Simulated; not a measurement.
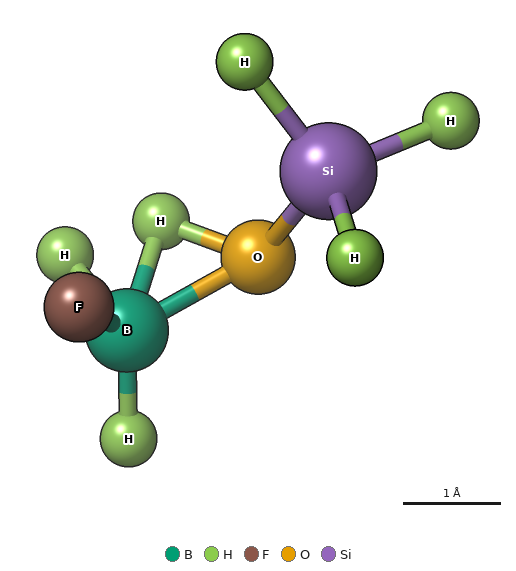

Figure 1. The input geometry (ball-and-stick view, seen at a tilt). Bond lengths as drawn: B–F 1.36 Å, B–H 1.20 to 1.44 Å, B–O 1.57 Å, H–O 1.22 Å, H–Si 1.48 to 1.49 Å and O–Si 1.69 Å.

**Run report: BSiH$_{6}$OF, molecular dynamics (part 1 of 5)**

System: BSiH$_{6}$OF.
Method: RKS PBE0-D4/6-31G*.

It belongs to a series of runs on one base structure; here: dynamics from the highest image of the converged band.

## Log
```
Engine: dft, aarch64-unknown-linux-gnu
Functional definition: PBE0
  parameter a = 0.25
  parameter kappa = 0.804
  parameter beta = 0.06672455060314922
  exchange = (1 - a)*pbe_x(kappa = kappa, mu = beta*pi^2/3) + a*exact_x
  correlation = pbe_c(beta = beta)
815 factors; integrals over basis functions are off by at most 4.4e-4 eV
mean field evaluation 1: about -13403.3817 eV, gradient 4.3e1 eV
mean field evaluation 2: about -13398.7990 eV, gradient 6.7e1 eV
mean field evaluation 4: about -13406.3596 eV, gradient 3.0e0 eV
mean field evaluation 8: about -13406.3933 eV, gradient 7.9e-2 eV
mean field evaluation 16: about -13406.3933 eV, gradient 1.7e-5 eV
mean field -13406.39327534 eV, -492.6758656889 hartree, gradient 1.7e-5 eV, S^2 0.000000; 0 other end points of the search recorded, 0 dependent functions left out
the calculation of the forces begins
reference -13406.39329972 eV, -492.6758665850 hartree; 21, 21 occupied and 55, 55 virtual orbitals, 815 factors
md step     0: t =     0.00 fs  T =   100.0 K  F+E_penalty+E_count = -13406.52878167 eV  E_kin = 0.103408 eV  conserved = -13406.42537367 eV  (24 SCF iters)
these checks for a lower state are left out or cut short: starts, cluster_reference, orbital_swaps, neighbouring_geometries, increment
815 factors; integrals over basis functions are off by at most 4.4e-4 eV
mean field -13406.39263597 eV, -492.6758421925 hartree, gradient 1.5e-5 eV, S^2 0.000000; 0 other end points of the search recorded, 0 dependent functions left out
the calculation of the forces begins
reference -13406.39266035 eV, -492.6758430887 hartree; 21, 21 occupied and 55, 55 virtual orbitals, 815 factors
md step     1: t =     0.50 fs  T =    99.4 K  F+E_penalty+E_count = -13406.52818956 eV  E_kin = 0.102821 eV  conserved = -13406.42536901 eV  (22 SCF iters)
[... from here on the SCF iterations and repeated set-up lines of each step are left out, up to the last step ...]
md step     2: t =     1.00 fs  T =    97.1 K  F+E_penalty+E_count = -13406.52575862 eV  E_kin = 0.100405 eV  conserved = -13406.42535314 eV  (22 SCF iters)
md step     3: t =     1.50 fs  T =    93.2 K  F+E_penalty+E_count = -13406.52174471 eV  E_kin = 0.096417 eV  conserved = -13406.42532817 eV  (22 SCF iters)
md step     4: t =     2.00 fs  T =    88.2 K  F+E_penalty+E_count = -13406.51654755 eV  E_kin = 0.091250 eV  conserved = -13406.42529718 eV  (22 SCF iters)
md step     5: t =     2.50 fs  T =    82.6 K  F+E_penalty+E_count = -13406.51065665 eV  E_kin = 0.085391 eV  conserved = -13406.42526526 eV  (23 SCF iters)
md step     6: t =     3.00 fs  T =    76.7 K  F+E_penalty+E_count = -13406.50458093 eV  E_kin = 0.079345 eV  conserved = -13406.42523635 eV  (23 SCF iters)
md step     7: t =     3.50 fs  T =    71.1 K  F+E_penalty+E_count = -13406.49878344 eV  E_kin = 0.073570 eV  conserved = -13406.42521358 eV  (22 SCF iters)
md step     8: t =     4.00 fs  T =    66.2 K  F+E_penalty+E_count = -13406.49363082 eV  E_kin = 0.068432 eV  conserved = -13406.42519844 eV  (23 SCF iters)
md step     9: t =     4.50 fs  T =    62.1 K  F+E_penalty+E_count = -13406.48937026 eV  E_kin = 0.064180 eV  conserved = -13406.42519029 eV  (24 SCF iters)
md step    10: t =     5.00 fs  T =    58.9 K  F+E_penalty+E_count = -13406.48613881 eV  E_kin = 0.060952 eV  conserved = -13406.42518668 eV  (24 SCF iters)
md step    11: t =     5.50 fs  T =    56.9 K  F+E_penalty+E_count = -13406.48400188 eV  E_kin = 0.058818 eV  conserved = -13406.42518390 eV  (23 SCF iters)
md step    12: t =     6.00 fs  T =    55.9 K  F+E_penalty+E_count = -13406.48301126 eV  E_kin = 0.057834 eV  conserved = -13406.42517773 eV  (23 SCF iters)
md step    13: t =     6.50 fs  T =    56.2 K  F+E_penalty+E_count = -13406.48327027 eV  E_kin = 0.058105 eV  conserved = -13406.42516490 eV  (24 SCF iters)
md step    14: t =     7.00 fs  T =    57.9 K  F+E_penalty+E_count = -13406.48499020 eV  E_kin = 0.059847 eV  conserved = -13406.42514314 eV  (24 SCF iters)
md step    15: t =     7.50 fs  T =    61.3 K  F+E_penalty+E_count = -13406.48852831 eV  E_kin = 0.063417 eV  conserved = -13406.42511176 eV  (26 SCF iters)
md step    16: t =     8.00 fs  T =    67.0 K  F+E_penalty+E_count = -13406.49439867 eV  E_kin = 0.069327 eV  conserved = -13406.42507210 eV  (27 SCF iters)
md step    17: t =     8.50 fs  T =    75.6 K  F+E_penalty+E_count = -13406.50325214 eV  E_kin = 0.078224 eV  conserved = -13406.42502850 eV  (26 SCF iters)
md step    18: t =     9.00 fs  T =    87.8 K  F+E_penalty+E_count = -13406.51582056 eV  E_kin = 0.090834 eV  conserved = -13406.42498679 eV  (25 SCF iters)
md step    19: t =     9.50 fs  T =   104.3 K  F+E_penalty+E_count = -13406.53283029 eV  E_kin = 0.107875 eV  conserved = -13406.42495528 eV  (25 SCF iters)
md step    20: t =    10.00 fs  T =   125.7 K  F+E_penalty+E_count = -13406.55488346 eV  E_kin = 0.129940 eV  conserved = -13406.42494393 eV  (25 SCF iters)
md step    21: t =    10.50 fs  T =   152.2 K  F+E_penalty+E_count = -13406.58231632 eV  E_kin = 0.157353 eV  conserved = -13406.42496330 eV  (25 SCF iters)
md step    22: t =    11.00 fs  T =   183.8 K  F+E_penalty+E_count = -13406.61505526 eV  E_kin = 0.190034 eV  conserved = -13406.42502107 eV  (25 SCF iters)
md step    23: t =    11.50 fs  T =   219.9 K  F+E_penalty+E_count = -13406.65251786 eV  E_kin = 0.227401 eV  conserved = -13406.42511671 eV  (25 SCF iters, 3 dispersion substeps)
md step    24: t =    12.00 fs  T =   259.6 K  F+E_penalty+E_count = -13406.69363431 eV  E_kin = 0.268399 eV  conserved = -13406.42523507 eV  (25 SCF iters, 3 dispersion substeps)
md step    25: t =    12.50 fs  T =   301.5 K  F+E_penalty+E_count = -13406.73707813 eV  E_kin = 0.311734 eV  conserved = -13406.42534381 eV  (25 SCF iters, 3 dispersion substeps)
md step    26: t =    13.00 fs  T =   344.6 K  F+E_penalty+E_count = -13406.78172376 eV  E_kin = 0.356321 eV  conserved = -13406.42540324 eV  (25 SCF iters, 3 dispersion substeps)
md step    27: t =    13.50 fs  T =   388.5 K  F+E_penalty+E_count = -13406.82716996 eV  E_kin = 0.401776 eV  conserved = -13406.42539419 eV  (25 SCF iters, 3 dispersion substeps)
md step    28: t =    14.00 fs  T =   433.8 K  F+E_penalty+E_count = -13406.87393185 eV  E_kin = 0.448582 eV  conserved = -13406.42534946 eV  (25 SCF iters, 3 dispersion substeps)
md step    29: t =    14.50 fs  T =   481.1 K  F+E_penalty+E_count = -13406.92289502 eV  E_kin = 0.497542 eV  conserved = -13406.42535269 eV  (25 SCF iters, 3 dispersion substeps)
md step    30: t =    15.00 fs  T =   530.6 K  F+E_penalty+E_count = -13406.97411689 eV  E_kin = 0.548637 eV  conserved = -13406.42547940 eV  (25 SCF iters, 3 dispersion substeps)
md step    31: t =    15.50 fs  T =   580.3 K  F+E_penalty+E_count = -13407.02582693 eV  E_kin = 0.600104 eV  conserved = -13406.42572319 eV  (25 SCF iters, 3 dispersion substeps)
md step    32: t =    16.00 fs  T =   627.3 K  F+E_penalty+E_count = -13407.07463209 eV  E_kin = 0.648647 eV  conserved = -13406.42598545 eV  (25 SCF iters, 3 dispersion substeps)
md step    33: t =    16.50 fs  T =   668.1 K  F+E_penalty+E_count = -13407.11700976 eV  E_kin = 0.690862 eV  conserved = -13406.42614811 eV  (25 SCF iters, 3 dispersion substeps)
md step    34: t =    17.00 fs  T =   701.0 K  F+E_penalty+E_count = -13407.15102513 eV  E_kin = 0.724865 eV  conserved = -13406.42616020 eV  (25 SCF iters, 3 dispersion substeps)
md step    35: t =    17.50 fs  T =   726.3 K  F+E_penalty+E_count = -13407.17706691 eV  E_kin = 0.751011 eV  conserved = -13406.42605579 eV  (25 SCF iters, 3 dispersion substeps)
md step    36: t =    18.00 fs  T =   746.0 K  F+E_penalty+E_count = -13407.19730444 eV  E_kin = 0.771389 eV  conserved = -13406.42591515 eV  (25 SCF iters, 3 dispersion substeps)
md step    37: t =    18.50 fs  T =   762.6 K  F+E_penalty+E_count = -13407.21443781 eV  E_kin = 0.788627 eV  conserved = -13406.42581130 eV  (25 SCF iters, 3 dispersion substeps)
md step    38: t =    19.00 fs  T =   778.2 K  F+E_penalty+E_count = -13407.23051912 eV  E_kin = 0.804736 eV  conserved = -13406.42578344 eV  (25 SCF iters, 3 dispersion substeps)
md step    39: t =    19.50 fs  T =   793.4 K  F+E_penalty+E_count = -13407.24627857 eV  E_kin = 0.820443 eV  conserved = -13406.42583567 eV  (25 SCF iters, 3 dispersion substeps)
md step    40: t =    20.00 fs  T =   807.5 K  F+E_penalty+E_count = -13407.26100265 eV  E_kin = 0.835053 eV  conserved = -13406.42594916 eV  (25 SCF iters, 3 dispersion substeps)
md step    41: t =    20.50 fs  T =   818.8 K  F+E_penalty+E_count = -13407.27280604 eV  E_kin = 0.846715 eV  conserved = -13406.42609108 eV  (26 SCF iters, 3 dispersion substeps)
md step    42: t =    21.00 fs  T =   824.8 K  F+E_penalty+E_count = -13407.27915562 eV  E_kin = 0.852939 eV  conserved = -13406.42621707 eV  (25 SCF iters, 3 dispersion substeps)
md step    43: t =    21.50 fs  T =   823.3 K  F+E_penalty+E_count = -13407.27759898 eV  E_kin = 0.851327 eV  conserved = -13406.42627200 eV  (26 SCF iters, 3 dispersion substeps)
md step    44: t =    22.00 fs  T =   812.8 K  F+E_penalty+E_count = -13407.26665994 eV  E_kin = 0.840458 eV  conserved = -13406.42620161 eV  (25 SCF iters, 3 dispersion substeps)
md step    45: t =    22.50 fs  T =   793.7 K  F+E_penalty+E_count = -13407.24671109 eV  E_kin = 0.820732 eV  conserved = -13406.42597950 eV  (25 SCF iters, 3 dispersion substeps)
md step    46: t =    23.00 fs  T =   768.6 K  F+E_penalty+E_count = -13407.22041294 eV  E_kin = 0.794772 eV  conserved = -13406.42564066 eV  (25 SCF iters, 3 dispersion substeps)
md step    47: t =    23.50 fs  T =   741.7 K  F+E_penalty+E_count = -13407.19222845 eV  E_kin = 0.766934 eV  conserved = -13406.42529449 eV  (25 SCF iters, 3 dispersion substeps)
md step    48: t =    24.00 fs  T =   717.3 K  F+E_penalty+E_count = -13407.16686546 eV  E_kin = 0.741785 eV  conserved = -13406.42508008 eV  (24 SCF iters, 3 dispersion substeps)
md step    49: t =    24.50 fs  T =   698.4 K  F+E_penalty+E_count = -13407.14730522 eV  E_kin = 0.722226 eV  conserved = -13406.42507899 eV  (25 SCF iters, 3 dispersion substeps)
md step    50: t =    25.00 fs  T =   685.0 K  F+E_penalty+E_count = -13407.13364875 eV  E_kin = 0.708391 eV  conserved = -13406.42525768 eV  (24 SCF iters, 3 dispersion substeps)
md step    51: t =    25.50 fs  T =   675.1 K  F+E_penalty+E_count = -13407.12358295 eV  E_kin = 0.698087 eV  conserved = -13406.42549621 eV  (24 SCF iters, 3 dispersion substeps)
md step    52: t =    26.00 fs  T =   665.7 K  F+E_penalty+E_count = -13407.11407360 eV  E_kin = 0.688401 eV  conserved = -13406.42567297 eV  (25 SCF iters, 3 dispersion substeps)
md step    53: t =    26.50 fs  T =   655.1 K  F+E_penalty+E_count = -13407.10310087 eV  E_kin = 0.677374 eV  conserved = -13406.42572670 eV  (24 SCF iters, 3 dispersion substeps)
md step    54: t =    27.00 fs  T =   643.0 K  F+E_penalty+E_count = -13407.09052643 eV  E_kin = 0.664863 eV  conserved = -13406.42566346 eV  (24 SCF iters, 3 dispersion substeps)
md step    55: t =    27.50 fs  T =   630.9 K  F+E_penalty+E_count = -13407.07797450 eV  E_kin = 0.652448 eV  conserved = -13406.42552611 eV  (24 SCF iters, 3 dispersion substeps)
md step    56: t =    28.00 fs  T =   621.6 K  F+E_penalty+E_count = -13407.06813715 eV  E_kin = 0.642772 eV  conserved = -13406.42536541 eV  (24 SCF iters, 3 dispersion substeps)
md step    57: t =    28.50 fs  T =   617.7 K  F+E_penalty+E_count = -13407.06393181 eV  E_kin = 0.638704 eV  conserved = -13406.42522754 eV  (24 SCF iters, 3 dispersion substeps)
md step    58: t =    29.00 fs  T =   621.4 K  F+E_penalty+E_count = -13407.06772540 eV  E_kin = 0.642574 eV  conserved = -13406.42515153 eV  (24 SCF iters, 3 dispersion substeps)
md step    59: t =    29.50 fs  T =   633.9 K  F+E_penalty+E_count = -13407.08068661 eV  E_kin = 0.655521 eV  conserved = -13406.42516580 eV  (25 SCF iters, 3 dispersion substeps)
md step    60: t =    30.00 fs  T =   654.7 K  F+E_penalty+E_count = -13407.10233988 eV  E_kin = 0.677064 eV  conserved = -13406.42527627 eV  (24 SCF iters, 3 dispersion substeps)
md step    61: t =    30.50 fs  T =   681.8 K  F+E_penalty+E_count = -13407.13049999 eV  E_kin = 0.705048 eV  conserved = -13406.42545218 eV  (25 SCF iters, 3 dispersion substeps)
md step    62: t =    31.00 fs  T =   711.9 K  F+E_penalty+E_count = -13407.16178661 eV  E_kin = 0.736161 eV  conserved = -13406.42562551 eV  (25 SCF iters, 3 dispersion substeps)
md step    63: t =    31.50 fs  T =   741.7 K  F+E_penalty+E_count = -13407.19270456 eV  E_kin = 0.766985 eV  conserved = -13406.42572004 eV  (24 SCF iters, 3 dispersion substeps)
md step    64: t =    32.00 fs  T =   768.9 K  F+E_penalty+E_count = -13407.22084574 eV  E_kin = 0.795141 eV  conserved = -13406.42570490 eV  (24 SCF iters, 3 dispersion substeps)
md step    65: t =    32.50 fs  T =   792.8 K  F+E_penalty+E_count = -13407.24543647 eV  E_kin = 0.819803 eV  conserved = -13406.42563363 eV  (24 SCF iters, 3 dispersion substeps)
md step    66: t =    33.00 fs  T =   813.4 K  F+E_penalty+E_count = -13407.26669529 eV  E_kin = 0.841080 eV  conserved = -13406.42561578 eV  (24 SCF iters, 3 dispersion substeps)
md step    67: t =    33.50 fs  T =   830.4 K  F+E_penalty+E_count = -13407.28440858 eV  E_kin = 0.858685 eV  conserved = -13406.42572332 eV  (24 SCF iters, 3 dispersion substeps)
md step    68: t =    34.00 fs  T =   842.4 K  F+E_penalty+E_count = -13407.29699089 eV  E_kin = 0.871070 eV  conserved = -13406.42592125 eV  (24 SCF iters, 3 dispersion substeps)
md step    69: t =    34.50 fs  T =   847.0 K  F+E_penalty+E_count = -13407.30198950 eV  E_kin = 0.875897 eV  conserved = -13406.42609226 eV  (24 SCF iters, 3 dispersion substeps)
md step    70: t =    35.00 fs  T =   842.8 K  F+E_penalty+E_count = -13407.29768328 eV  E_kin = 0.871553 eV  conserved = -13406.42613071 eV  (25 SCF iters, 3 dispersion substeps)
md step    71: t =    35.50 fs  T =   830.2 K  F+E_penalty+E_count = -13407.28448843 eV  E_kin = 0.858477 eV  conserved = -13406.42601103 eV  (24 SCF iters, 3 dispersion substeps)
md step    72: t =    36.00 fs  T =   811.8 K  F+E_penalty+E_count = -13407.26521459 eV  E_kin = 0.839429 eV  conserved = -13406.42578573 eV  (24 SCF iters, 3 dispersion substeps)
md step    73: t =    36.50 fs  T =   791.7 K  F+E_penalty+E_count = -13407.24418179 eV  E_kin = 0.818640 eV  conserved = -13406.42554174 eV  (24 SCF iters, 3 dispersion substeps)
md step    74: t =    37.00 fs  T =   774.1 K  F+E_penalty+E_count = -13407.22581942 eV  E_kin = 0.800460 eV  conserved = -13406.42535941 eV  (24 SCF iters, 3 dispersion substeps)
md step    75: t =    37.50 fs  T =   762.1 K  F+E_penalty+E_count = -13407.21336906 eV  E_kin = 0.788078 eV  conserved = -13406.42529081 eV  (25 SCF iters, 3 dispersion substeps)
md step    76: t =    38.00 fs  T =   756.9 K  F+E_penalty+E_count = -13407.20803621 eV  E_kin = 0.782683 eV  conserved = -13406.42535333 eV  (24 SCF iters, 3 dispersion substeps)
md step    77: t =    38.50 fs  T =   757.4 K  F+E_penalty+E_count = -13407.20870856 eV  E_kin = 0.783180 eV  conserved = -13406.42552837 eV  (24 SCF iters, 3 dispersion substeps)
md step    78: t =    39.00 fs  T =   760.6 K  F+E_penalty+E_count = -13407.21226873 eV  E_kin = 0.786508 eV  conserved = -13406.42576103 eV  (25 SCF iters, 3 dispersion substeps)
md step    79: t =    39.50 fs  T =   762.5 K  F+E_penalty+E_count = -13407.21449697 eV  E_kin = 0.788532 eV  conserved = -13406.42596526 eV  (24 SCF iters, 3 dispersion substeps)
md step    80: t =    40.00 fs  T =   759.5 K  F+E_penalty+E_count = -13407.21145881 eV  E_kin = 0.785412 eV  conserved = -13406.42604659 eV  (25 SCF iters, 3 dispersion substeps)
md step    81: t =    40.50 fs  T =   749.5 K  F+E_penalty+E_count = -13407.20101257 eV  E_kin = 0.775065 eV  conserved = -13406.42594786 eV  (25 SCF iters, 3 dispersion substeps)
md step    82: t =    41.00 fs  T =   733.1 K  F+E_penalty+E_count = -13407.18374768 eV  E_kin = 0.758048 eV  conserved = -13406.42569955 eV  (26 SCF iters, 3 dispersion substeps)
md step    83: t =    41.50 fs  T =   712.9 K  F+E_penalty+E_count = -13407.16263606 eV  E_kin = 0.737211 eV  conserved = -13406.42542506 eV  (25 SCF iters, 3 dispersion substeps)
md step    84: t =    42.00 fs  T =   692.5 K  F+E_penalty+E_count = -13407.14133564 eV  E_kin = 0.716064 eV  conserved = -13406.42527124 eV  (24 SCF iters, 3 dispersion substeps)
md step    85: t =    42.50 fs  T =   673.9 K  F+E_penalty+E_count = -13407.12213123 eV  E_kin = 0.696825 eV  conserved = -13406.42530582 eV  (24 SCF iters, 3 dispersion substeps)
md step    86: t =    43.00 fs  T =   657.1 K  F+E_penalty+E_count = -13407.10494476 eV  E_kin = 0.679471 eV  conserved = -13406.42547329 eV  (24 SCF iters, 3 dispersion substeps)
md step    87: t =    43.50 fs  T =   640.6 K  F+E_penalty+E_count = -13407.08803740 eV  E_kin = 0.662387 eV  conserved = -13406.42565011 eV  (24 SCF iters, 3 dispersion substeps)
md step    88: t =    44.00 fs  T =   622.7 K  F+E_penalty+E_count = -13407.06965865 eV  E_kin = 0.643919 eV  conserved = -13406.42573930 eV  (25 SCF iters, 3 dispersion substeps)
md step    89: t =    44.50 fs  T =   603.1 K  F+E_penalty+E_count = -13407.04934848 eV  E_kin = 0.623631 eV  conserved = -13406.42571765 eV  (25 SCF iters, 3 dispersion substeps)
md step    90: t =    45.00 fs  T =   582.7 K  F+E_penalty+E_count = -13407.02821698 eV  E_kin = 0.602598 eV  conserved = -13406.42561931 eV  (24 SCF iters, 3 dispersion substeps)
md step    91: t =    45.50 fs  T =   563.7 K  F+E_penalty+E_count = -13407.00838765 eV  E_kin = 0.582887 eV  conserved = -13406.42550046 eV  (24 SCF iters, 3 dispersion substeps)
md step    92: t =    46.00 fs  T =   548.0 K  F+E_penalty+E_count = -13406.99210784 eV  E_kin = 0.566694 eV  conserved = -13406.42541406 eV  (24 SCF iters, 3 dispersion substeps)
md step    93: t =    46.50 fs  T =   537.2 K  F+E_penalty+E_count = -13406.98091238 eV  E_kin = 0.555515 eV  conserved = -13406.42539747 eV  (27 SCF iters, 3 dispersion substeps)
md step    94: t =    47.00 fs  T =   531.5 K  F+E_penalty+E_count = -13406.97504233 eV  E_kin = 0.549575 eV  conserved = -13406.42546716 eV  (27 SCF iters, 3 dispersion substeps)
md step    95: t =    47.50 fs  T =   529.6 K  F+E_penalty+E_count = -13406.97321986 eV  E_kin = 0.547607 eV  conserved = -13406.42561267 eV  (25 SCF iters, 3 dispersion substeps)
md step    96: t =    48.00 fs  T =   529.0 K  F+E_penalty+E_count = -13406.97285181 eV  E_kin = 0.547057 eV  conserved = -13406.42579528 eV  (24 SCF iters, 3 dispersion substeps)
md step    97: t =    48.50 fs  T =   526.8 K  F+E_penalty+E_count = -13406.97068911 eV  E_kin = 0.544739 eV  conserved = -13406.42595035 eV  (24 SCF iters, 3 dispersion substeps)
md step    98: t =    49.00 fs  T =   520.2 K  F+E_penalty+E_count = -13406.96389321 eV  E_kin = 0.537892 eV  conserved = -13406.42600109 eV  (24 SCF iters, 3 dispersion substeps)
```

Run time: the PBE0-D4/6-31G* dynamics run behind this (10 atoms in its input) took 11 min (wall time) on one thread of Arm Neoverse N1, with a peak memory of 0.14 GiB. Launch command: `dft run input.yaml --threads 1 --pin off --max-ram 2048MiB --backend cpu --events-out ev --progress --plain --runs-dir out`. The host was shared, so the time is rough. The program was a development build.
